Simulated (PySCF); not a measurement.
# C5H7F: core binding energies at several levels of theory

How much do the core binding energies of C5H7F (`C=C(C)C(=C)F`) depend on the level of theory, and what does each level cost?

The runs use PySCF 2.14.0, with density-fitted response routines of our own; the level of theory stands in each step. All values are computed, except where a source is named. Atoms count from 0, in the outputs and in this text.

## (1) The starting structure

13 atoms, charge 0, multiplicity 1; geometry from: GFN2-xTB. The atoms were then displaced at random by about 0.01 Å, so the start is not that level's minimum.

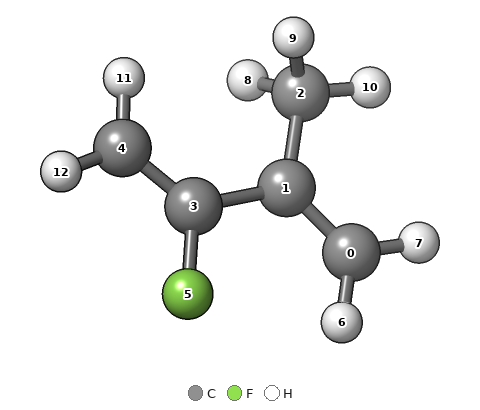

The starting geometry (carbon grey, fluorine green, hydrogen white), atoms numbered.

## (2) Relaxing the molecule at PBE0-D3(BJ)/def2-SVP

The job: settings as JSON, then the geometry in Å.

```
{"job": {"xc": "PBE0", "basis": "def2-SVP", "d3": "d3bj", "grid": 1, "shake": 0.01, "kind": "geom"}, "charge": 0, "multiplicity": 1}
C     -1.216680     1.323790     0.385670
C     -0.440930     0.302540     0.169420
C     -0.967530    -1.101880     0.086900
C      1.037060     0.496620     0.000830
C      1.929290    -0.437110    -0.218210
F      1.405540     1.792490     0.077890
H     -0.848160     2.353070     0.434990
H     -2.283360     1.232470     0.501860
H     -0.712520    -1.534090    -0.852380
H     -0.493110    -1.715960     0.879810
H     -2.034110    -1.117050     0.239440
H      1.693450    -1.470770    -0.272100
H      2.936890    -0.141000    -0.323040
```

Launch:

```sh
$ OMP_NUM_THREADS=1 python probes_run.py task.json out
```

The driver reads the jobs from task.json and runs them one after another.

The program printed:

```text
step   0  E = -293.99752177  max force = 0.049479
step   1  E = -294.00425789  max force = 0.008232
step   2  E = -294.00448133  max force = 0.002302
step   3  E = -294.00446648  max force = 0.001723
step   4  E = -294.00449387  max force = 0.000674
step   5  E = -294.00449939  max force = 0.000204
optimisation converged
```

Run time: 28 s. Hardware: 1 thread of Arm Neoverse V1, shared host; peak memory 0.51 GiB.

Relaxation path:

```
step  energy from step 0 (eV)  largest force component (eV/Å)
   0                   0.0000                          2.5443
   1                  -0.1833                          0.4233
   2                  -0.1894                          0.1184
   3                  -0.1890                          0.0886
   4                  -0.1897                          0.0347
   5                  -0.1899                          0.0105
```

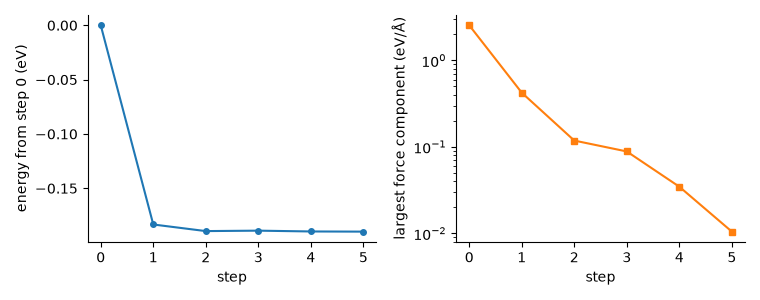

Energy and force, step by step.

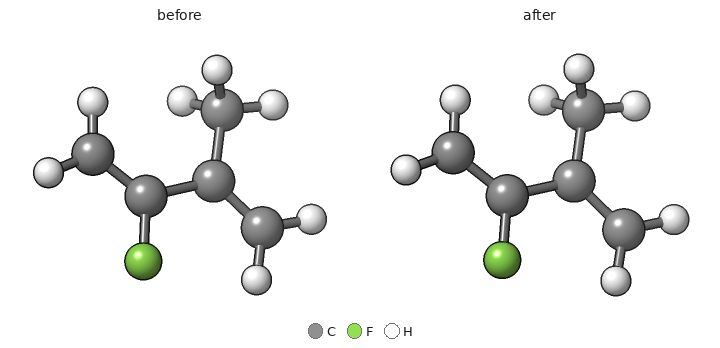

Before and after, at one scale.

Close pairs (by a distance rule), those that changed most:

```
  bond  before (Å)  after (Å)  change (Å)
 C0–C1       1.301      1.342      +0.042
 C2–H8       1.065      1.102      +0.037
C4–H12       1.055      1.091      +0.035
 C1–C3       1.500      1.468      -0.033
C4–H11       1.062      1.088      +0.027
 C3–C4       1.310      1.336      +0.026
C2–H10       1.078      1.098      +0.020
 C0–H7       1.077      1.093      +0.016
```

The end geometry stands in the next job.

```
                         at the end point                value
  point group (found at 0.08 Å tolerance)                   Cs
rotational constants (GHz, main isotopes)  5.133, 3.397, 2.071
                        dipole moment (D)                 1.58
```

## (3) X-ray photoelectron lines: SCAN, X2C

The job: settings as JSON, then the geometry in Å.

```
{"job": {"kind": "xps"}, "charge": 0, "multiplicity": 1}
C     -1.188915     1.161812     0.256548
C     -0.407817     0.095253     0.023769
C     -0.947347    -1.301608    -0.049086
C      1.036060     0.275281    -0.167050
C      1.945949    -0.678637    -0.386292
F      1.442464     1.549031    -0.104512
H     -0.774504     2.169653     0.307807
H     -2.265308     1.043826     0.401637
H     -0.723726    -1.765795    -1.022829
H     -0.500399    -1.943187     0.727213
H     -2.036436    -1.305233     0.089665
H      1.654458    -1.725650    -0.443168
H      2.996826    -0.414433    -0.510372
```

Level: delta-SCF UKS SCAN, pcX-2 on the ionised atom, pcseg-1 elsewhere, spin-free X2C.

The program printed:

```text
ground state, core basis on atom 0 (C), 150 functions
  cycle   1  E = -294.46932565  |g| = 5.62e-01
  cycle   2  E = -294.41591848  |g| = 7.47e-01
  cycle   3  E = -294.53760625  |g| = 1.33e-01
  cycle   4  E = -294.54173944  |g| = 4.17e-02
  cycle   5  E = -294.54214352  |g| = 1.90e-02
  cycle   6  E = -294.54222655  |g| = 4.20e-03
  cycle   7  E = -294.54222909  |g| = 2.47e-03
  cycle   8  E = -294.54223167  |g| = 7.33e-04
  cycle   9  E = -294.54223057  |g| = 4.73e-04
  E(ground) = -294.54751052 Eh
hole in C 1s of atom 0
  cycle   1  E = -283.29347497  |g| = 1.51e+00
  cycle   2  E = -282.14278535  |g| = 2.00e+00
  cycle   3  E = -283.69619964  |g| = 5.74e-01
  cycle   4  E = -283.76996679  |g| = 4.14e-01
  cycle   5  E = -283.87045220  |g| = 1.62e-01
  cycle   6  E = -283.88462143  |g| = 4.81e-02
  cycle   7  E = -283.88568857  |g| = 1.34e-02
  cycle   8  E = -283.88578307  |g| = 9.21e-03
  cycle   9  E = -283.88585149  |g| = 3.96e-03
  cycle  10  E = -283.88588276  |g| = 3.04e-03
  cycle  11  E = -283.88590521  |g| = 2.00e-03
  cycle  12  E = -283.88592487  |g| = 1.25e-03
  cycle  13  E = -283.88593032  |g| = 6.31e-04
  cycle  14  E = -283.88593207  |g| = 3.19e-04
  E(ion) = -283.89061589 Eh   <S^2> = 0.8054   hole on atom = 1.000   binding energy = 289.989 eV
ground state, core basis on atom 1 (C), 150 functions
  cycle   1  E = -294.54311977  |g| = 6.23e-02
  cycle   2  E = -294.54230944  |g| = 6.06e-02
  cycle   3  E = -294.54275350  |g| = 4.49e-02
  cycle   4  E = -294.54332602  |g| = 9.21e-03
  cycle   5  E = -294.54334653  |g| = 2.25e-03
  cycle   6  E = -294.54334785  |g| = 4.75e-04
  E(ground) = -294.54908525 Eh
hole in C 1s of atom 1
  cycle   1  E = -283.26995999  |g| = 1.52e+00
  cycle   2  E = -282.17315077  |g| = 2.10e+00
  cycle   3  E = -283.73275344  |g| = 5.01e-01
  cycle   4  E = -283.78167990  |g| = 3.48e-01
  cycle   5  E = -283.83397820  |g| = 1.53e-01
  cycle   6  E = -283.84582693  |g| = 6.43e-02
  cycle   7  E = -283.84808318  |g| = 1.61e-02
  cycle   8  E = -283.84839268  |g| = 1.03e-02
  cycle   9  E = -283.84866756  |g| = 8.17e-03
  cycle  10  E = -283.84892585  |g| = 7.33e-03
  cycle  11  E = -283.84924409  |g| = 6.10e-03
  cycle  12  E = -283.84944029  |g| = 4.15e-03
  cycle  13  E = -283.84943891  |g| = 2.56e-03
  cycle  14  E = -283.84945013  |g| = 1.95e-03
  cycle  15  E = -283.84946070  |g| = 7.70e-04
  cycle  16  E = -283.84946142  |g| = 5.03e-04
  cycle  17  E = -283.84946241  |g| = 2.16e-04
  E(ion) = -283.85397799 Eh   <S^2> = 0.9175   hole on atom = 1.000   binding energy = 291.029 eV
ground state, core basis on atom 2 (C), 150 functions
  cycle   1  E = -294.53994387  |g| = 5.77e-02
  cycle   2  E = -294.53983796  |g| = 2.67e-02
  cycle   3  E = -294.53969825  |g| = 3.41e-02
  cycle   4  E = -294.53999521  |g| = 9.02e-03
  cycle   5  E = -294.54001761  |g| = 9.97e-04
  cycle   6  E = -294.54001687  |g| = 2.35e-04
  E(ground) = -294.54539823 Eh
hole in C 1s of atom 2
  cycle   1  E = -283.28615502  |g| = 1.50e+00
  cycle   2  E = -282.62703628  |g| = 1.79e+00
  cycle   3  E = -283.75951352  |g| = 4.22e-01
  cycle   4  E = -283.76895165  |g| = 3.64e-01
  cycle   5  E = -283.83937335  |g| = 8.00e-02
  cycle   6  E = -283.84200198  |g| = 4.46e-02
  cycle   7  E = -283.84298671  |g| = 1.54e-02
  cycle   8  E = -283.84311194  |g| = 5.39e-03
  cycle   9  E = -283.84313329  |g| = 2.05e-03
  cycle  10  E = -283.84314004  |g| = 1.54e-03
  cycle  11  E = -283.84314774  |g| = 1.22e-03
  cycle  12  E = -283.84315305  |g| = 1.16e-03
  cycle  13  E = -283.84315912  |g| = 1.09e-03
  cycle  14  E = -283.84316919  |g| = 1.06e-03
  cycle  15  E = -283.84318167  |g| = 1.05e-03
  cycle  16  E = -283.84319481  |g| = 9.97e-04
  cycle  17  E = -283.84320788  |g| = 9.44e-04
  cycle  18  E = -283.84323404  |g| = 8.52e-04
  cycle  19  E = -283.84323417  |g| = 7.07e-04
  cycle  20  E = -283.84323156  |g| = 5.23e-04
  cycle  21  E = -283.84323068  |g| = 1.29e-03
  cycle  22  E = -283.84323520  |g| = 5.25e-04
  cycle  23  E = -283.84323509  |g| = 5.40e-04
  cycle  24  E = -283.84323607  |g| = 5.59e-05
  E(ion) = -283.84781433 Eh   <S^2> = 0.7880   hole on atom = 1.000   binding energy = 291.096 eV
ground state, core basis on atom 3 (C), 150 functions
  cycle   1  E = -294.54650327  |g| = 5.82e-02
  cycle   2  E = -294.54643503  |g| = 2.45e-02
  cycle   3  E = -294.54624220  |g| = 3.65e-02
  cycle   4  E = -294.54657313  |g| = 6.74e-03
  cycle   5  E = -294.54658716  |g| = 1.37e-03
  cycle   6  E = -294.54658525  |g| = 4.95e-04
  E(ground) = -294.55252427 Eh
hole in C 1s of atom 3
  cycle   1  E = -283.21075926  |g| = 1.51e+00
  cycle   2  E = -281.30216732  |g| = 2.39e+00
  cycle   3  E = -283.58807505  |g| = 6.41e-01
  cycle   4  E = -283.71434022  |g| = 4.18e-01
  cycle   5  E = -283.77550557  |g| = 1.21e-01
  cycle   6  E = -283.77775034  |g| = 7.77e-02
  cycle   7  E = -283.78123664  |g| = 3.39e-02
  cycle   8  E = -283.78209553  |g| = 1.18e-02
  cycle   9  E = -283.78234743  |g| = 8.54e-03
  cycle  10  E = -283.78253263  |g| = 7.99e-03
  cycle  11  E = -283.78273672  |g| = 3.98e-03
  cycle  12  E = -283.78283415  |g| = 2.32e-03
  cycle  13  E = -283.78285402  |g| = 1.34e-03
  cycle  14  E = -283.78285745  |g| = 7.09e-04
  cycle  15  E = -283.78285808  |g| = 2.71e-04
  E(ion) = -283.78816059 Eh   <S^2> = 0.9285   hole on atom = 1.000   binding energy = 292.913 eV
ground state, core basis on atom 4 (C), 150 functions
  cycle   1  E = -294.54187771  |g| = 5.86e-02
  cycle   2  E = -294.54151403  |g| = 4.13e-02
  cycle   3  E = -294.54131840  |g| = 4.83e-02
  cycle   4  E = -294.54197736  |g| = 6.20e-03
  cycle   5  E = -294.54198796  |g| = 1.59e-03
  cycle   6  E = -294.54198780  |g| = 4.02e-04
  E(ground) = -294.54797493 Eh
hole in C 1s of atom 4
  cycle   1  E = -283.29766119  |g| = 1.51e+00
  cycle   2  E = -282.29187991  |g| = 1.94e+00
  cycle   3  E = -283.70576524  |g| = 5.65e-01
  cycle   4  E = -283.77920825  |g| = 4.10e-01
  cycle   5  E = -283.87463635  |g| = 1.21e-01
  cycle   6  E = -283.88190900  |g| = 4.81e-02
  cycle   7  E = -283.88302198  |g| = 9.23e-03
  cycle   8  E = -283.88304986  |g| = 7.22e-03
  cycle   9  E = -283.88308183  |g| = 2.57e-03
  cycle  10  E = -283.88308932  |g| = 1.81e-03
  cycle  11  E = -283.88309361  |g| = 9.48e-04
  cycle  12  E = -283.88309658  |g| = 6.65e-04
  cycle  13  E = -283.88309676  |g| = 3.31e-04
  E(ion) = -283.88856081 Eh   <S^2> = 0.7817   hole on atom = 1.000   binding energy = 290.057 eV
ground state, core basis on atom 5 (F), 150 functions
  cycle   1  E = -294.58574932  |g| = 1.16e-01
  cycle   2  E = -294.58554981  |g| = 4.94e-02
  cycle   3  E = -294.58540533  |g| = 5.94e-02
  cycle   4  E = -294.58588628  |g| = 4.46e-03
  cycle   5  E = -294.58589195  |g| = 1.68e-03
  cycle   6  E = -294.58589375  |g| = 3.99e-04
  E(ground) = -294.59342399 Eh
hole in F 1s of atom 5
  cycle   1  E = -268.21942249  |g| = 2.58e+00
  cycle   2  E = -267.83144011  |g| = 2.29e+00
  cycle   3  E = -268.88947227  |g| = 6.63e-01
  cycle   4  E = -268.95891980  |g| = 5.31e-01
  cycle   5  E = -269.10606490  |g| = 1.19e-01
  cycle   6  E = -269.11204453  |g| = 7.63e-02
  cycle   7  E = -269.11534661  |g| = 2.46e-02
  cycle   8  E = -269.11564393  |g| = 7.19e-03
  cycle   9  E = -269.11567571  |g| = 2.13e-03
  cycle  10  E = -269.11568006  |g| = 1.24e-03
  cycle  11  E = -269.11568461  |g| = 1.17e-03
  cycle  12  E = -269.11568435  |g| = 1.16e-03
  cycle  13  E = -269.11566769  |g| = 9.81e-04
  cycle  14  E = -269.11564995  |g| = 7.84e-04
  cycle  15  E = -269.11564803  |g| = 6.08e-04
  cycle  16  E = -269.11564486  |g| = 4.12e-04
  E(ion) = -269.12935968 Eh   <S^2> = 0.7593   hole on atom = 1.000   binding energy = 692.912 eV
```

Run time: 47 s. Hardware: 1 thread of Arm Neoverse V1, shared host; peak memory 0.54 GiB.

The holes in one table. −ε is the ground-state orbital energy:

```
     hole  stands for                      environment          ΔSCF (eV)  −ε (eV)   ⟨S²⟩
C1s on C0          C0             terminal =CH2 carbon             289.99    273.7  0.805
C1s on C1          C1  fully substituted alkene carbon  291.03 (doubtful)    274.4  0.917
C1s on C2          C2            allylic methyl carbon             291.10    273.9  0.788
C1s on C3          C3  fully substituted alkene carbon  292.91 (doubtful)    276.1  0.928
C1s on C4          C4             terminal =CH2 carbon             290.06    273.6  0.782
F1s on F5          F5                 vinylic fluorine             692.91    667.1  0.759
```

Doubtful: the ion did not converge, its hole moved, or its ⟨S²⟩ is well above 0.75.

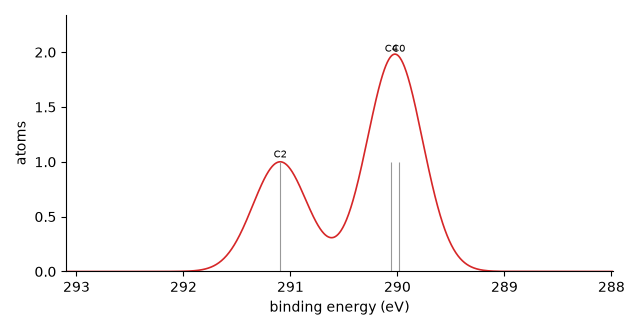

The C1s photoelectron lines, weighted by the number of atoms. Only 3 of the 5 C atoms are covered by sound results. Lines are broadened to a width of 0.60 eV (Gaussian).

## (4) X-ray photoelectron lines: B3LYP, X2C

The job, as its differences from that of step 3:

```diff
@@ -1,2 +1,2 @@
-{"job": {"kind": "xps"}, "charge": 0, "multiplicity": 1}
+{"job": {"kind": "xps", "xc": "B3LYP"}, "charge": 0, "multiplicity": 1}
 C     -1.188915     1.161812     0.256548
```

With the program's defaults for keys left out, this is: delta-SCF UKS B3LYP, pcX-2 on the ionised atom, pcseg-1 elsewhere, spin-free X2C.

The program printed:

```text
ground state, core basis on atom 0 (C), 150 functions
  cycle   1  E = -294.61737142  |g| = 5.20e-01
  cycle   2  E = -294.57560164  |g| = 7.02e-01
  cycle   3  E = -294.67401857  |g| = 1.02e-01
  cycle   4  E = -294.67642764  |g| = 3.52e-02
  cycle   5  E = -294.67671942  |g| = 1.19e-02
  cycle   6  E = -294.67675112  |g| = 3.12e-03
  cycle   7  E = -294.67675331  |g| = 1.28e-03
  cycle   8  E = -294.67675341  |g| = 2.22e-04
  E(ground) = -294.67594108 Eh
hole in C 1s of atom 0
  cycle   1  E = -283.43092038  |g| = 1.51e+00
  cycle   2  E = -282.53106065  |g| = 1.92e+00
  cycle   3  E = -283.90126020  |g| = 4.52e-01
  cycle   4  E = -283.95064805  |g| = 3.22e-01
  cycle   5  E = -284.00968150  |g| = 9.20e-02
  cycle   6  E = -284.01364212  |g| = 2.35e-02
  cycle   7  E = -284.01392821  |g| = 5.20e-03
  cycle   8  E = -284.01394879  |g| = 2.87e-03
  cycle   9  E = -284.01395690  |g| = 1.15e-03
  cycle  10  E = -284.01396184  |g| = 5.37e-04
  cycle  11  E = -284.01396261  |g| = 3.58e-04
  E(ion) = -284.01315815 Eh   <S^2> = 0.7708   hole on atom = 1.000   binding energy = 290.149 eV
ground state, core basis on atom 1 (C), 150 functions
  cycle   1  E = -294.67727798  |g| = 4.38e-02
  cycle   2  E = -294.67713053  |g| = 3.04e-02
  cycle   3  E = -294.67721180  |g| = 2.41e-02
  cycle   4  E = -294.67735574  |g| = 3.66e-03
  cycle   5  E = -294.67735805  |g| = 4.94e-04
  E(ground) = -294.67672963 Eh
hole in C 1s of atom 1
  cycle   1  E = -283.40986657  |g| = 1.53e+00
  cycle   2  E = -282.57949780  |g| = 1.97e+00
  cycle   3  E = -283.90354927  |g| = 4.12e-01
  cycle   4  E = -283.95293348  |g| = 2.35e-01
  cycle   5  E = -283.97677884  |g| = 4.91e-02
  cycle   6  E = -283.97784502  |g| = 1.15e-02
  cycle   7  E = -283.97794737  |g| = 4.27e-03
  cycle   8  E = -283.97798284  |g| = 4.05e-03
  cycle   9  E = -283.97801505  |g| = 2.05e-03
  cycle  10  E = -283.97803780  |g| = 1.03e-03
  cycle  11  E = -283.97804195  |g| = 5.11e-04
  cycle  12  E = -283.97804263  |g| = 2.16e-04
  E(ion) = -283.97737084 Eh   <S^2> = 0.7825   hole on atom = 1.000   binding energy = 291.144 eV
ground state, core basis on atom 2 (C), 150 functions
  cycle   1  E = -294.67427947  |g| = 4.36e-02
  cycle   2  E = -294.67423631  |g| = 2.17e-02
  cycle   3  E = -294.67427088  |g| = 1.75e-02
  cycle   4  E = -294.67433972  |g| = 4.63e-03
  cycle   5  E = -294.67434609  |g| = 2.14e-04
  E(ground) = -294.67399850 Eh
hole in C 1s of atom 2
  cycle   1  E = -283.42435729  |g| = 1.51e+00
  cycle   2  E = -282.95529329  |g| = 1.69e+00
  cycle   3  E = -283.92813092  |g| = 3.17e-01
  cycle   4  E = -283.94462062  |g| = 2.35e-01
  cycle   5  E = -283.97247615  |g| = 3.50e-02
  cycle   6  E = -283.97301727  |g| = 1.42e-02
  cycle   7  E = -283.97311637  |g| = 4.98e-03
  cycle   8  E = -283.97312997  |g| = 1.61e-03
  cycle   9  E = -283.97313229  |g| = 6.68e-04
  cycle  10  E = -283.97313211  |g| = 4.23e-04
  E(ion) = -283.97281920 Eh   <S^2> = 0.7595   hole on atom = 1.000   binding energy = 291.194 eV
ground state, core basis on atom 3 (C), 150 functions
  cycle   1  E = -294.68080567  |g| = 4.83e-02
  cycle   2  E = -294.68060034  |g| = 4.17e-02
  cycle   3  E = -294.68088586  |g| = 1.97e-02
  cycle   4  E = -294.68096253  |g| = 5.53e-03
  cycle   5  E = -294.68097000  |g| = 6.29e-04
  cycle   6  E = -294.68097072  |g| = 1.27e-04
  E(ground) = -294.68032944 Eh
hole in C 1s of atom 3
  cycle   1  E = -283.34992552  |g| = 1.52e+00
  cycle   2  E = -282.40716557  |g| = 2.08e+00
  cycle   3  E = -283.84235284  |g| = 4.11e-01
  cycle   4  E = -283.88951982  |g| = 2.28e-01
  cycle   5  E = -283.90963227  |g| = 6.13e-02
  cycle   6  E = -283.91113121  |g| = 2.22e-02
  cycle   7  E = -283.91141648  |g| = 9.02e-03
  cycle   8  E = -283.91148756  |g| = 3.51e-03
  cycle   9  E = -283.91153966  |g| = 2.16e-03
  cycle  10  E = -283.91156581  |g| = 1.92e-03
  cycle  11  E = -283.91157667  |g| = 6.36e-04
  cycle  12  E = -283.91157896  |g| = 3.33e-04
  E(ion) = -283.91095908 Eh   <S^2> = 0.7862   hole on atom = 1.000   binding energy = 293.049 eV
ground state, core basis on atom 4 (C), 150 functions
  cycle   1  E = -294.67633797  |g| = 4.58e-02
  cycle   2  E = -294.67611195  |g| = 3.68e-02
  cycle   3  E = -294.67629764  |g| = 2.38e-02
  cycle   4  E = -294.67644208  |g| = 3.64e-03
  cycle   5  E = -294.67644466  |g| = 4.91e-04
  E(ground) = -294.67609534 Eh
hole in C 1s of atom 4
  cycle   1  E = -283.43389045  |g| = 1.52e+00
  cycle   2  E = -282.65114735  |g| = 1.87e+00
  cycle   3  E = -283.90824584  |g| = 4.42e-01
  cycle   4  E = -283.95520378  |g| = 3.17e-01
  cycle   5  E = -284.00859568  |g| = 7.39e-02
  cycle   6  E = -284.01099161  |g| = 2.41e-02
  cycle   7  E = -284.01129207  |g| = 4.54e-03
  cycle   8  E = -284.01130503  |g| = 2.52e-03
  cycle   9  E = -284.01131094  |g| = 8.31e-04
  cycle  10  E = -284.01131237  |g| = 4.83e-04
  E(ion) = -284.01092067 Eh   <S^2> = 0.7662   hole on atom = 1.000   binding energy = 290.214 eV
ground state, core basis on atom 5 (F), 150 functions
  cycle   1  E = -294.72566727  |g| = 8.21e-02
  cycle   2  E = -294.72541996  |g| = 4.86e-02
  cycle   3  E = -294.72546178  |g| = 4.37e-02
  cycle   4  E = -294.72580205  |g| = 5.77e-03
  cycle   5  E = -294.72581113  |g| = 8.81e-04
  cycle   6  E = -294.72581151  |g| = 2.25e-04
  E(ground) = -294.72515682 Eh
hole in F 1s of atom 5
  cycle   1  E = -268.37122804  |g| = 2.60e+00
  cycle   2  E = -268.25130670  |g| = 2.18e+00
  cycle   3  E = -269.17552774  |g| = 4.70e-01
  cycle   4  E = -269.18234534  |g| = 4.14e-01
  cycle   5  E = -269.27228287  |g| = 4.67e-02
  cycle   6  E = -269.27309527  |g| = 2.88e-02
  cycle   7  E = -269.27354487  |g| = 7.25e-03
  cycle   8  E = -269.27357031  |g| = 1.68e-03
  cycle   9  E = -269.27357219  |g| = 5.39e-04
  cycle  10  E = -269.27357287  |g| = 1.29e-04
  E(ion) = -269.27295405 Eh   <S^2> = 0.7547   hole on atom = 1.000   binding energy = 692.590 eV
```

Wall time 43 s (1 thread of Arm Neoverse V1, shared host); peak memory 0.6 GiB.

Binding energies by hole, beside the orbital energy of the ground state; the difference holds orbital relaxation and, for a density functional, its self-interaction error:

```
     hole  stands for                      environment  ΔSCF (eV)  −ε (eV)   ⟨S²⟩
C1s on C0          C0             terminal =CH2 carbon     290.15    277.1  0.771
C1s on C1          C1  fully substituted alkene carbon     291.14    277.7  0.783
C1s on C2          C2            allylic methyl carbon     291.19    277.2  0.760
C1s on C3          C3  fully substituted alkene carbon     293.05    279.4  0.786
C1s on C4          C4             terminal =CH2 carbon     290.21    277.0  0.766
F1s on F5          F5                 vinylic fluorine     692.59    672.4  0.755
```

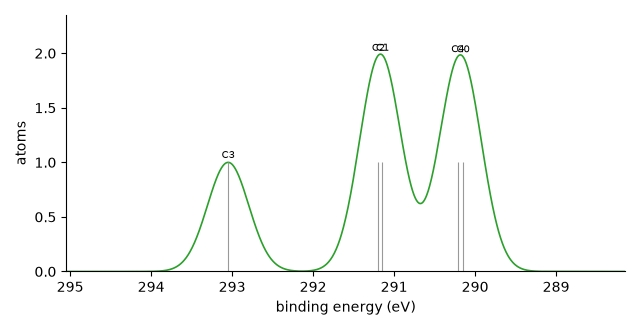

The C1s photoelectron lines, weighted by the number of atoms. Lines are broadened to a width of 0.60 eV (Gaussian).

(Continued in part 2 of 4.)
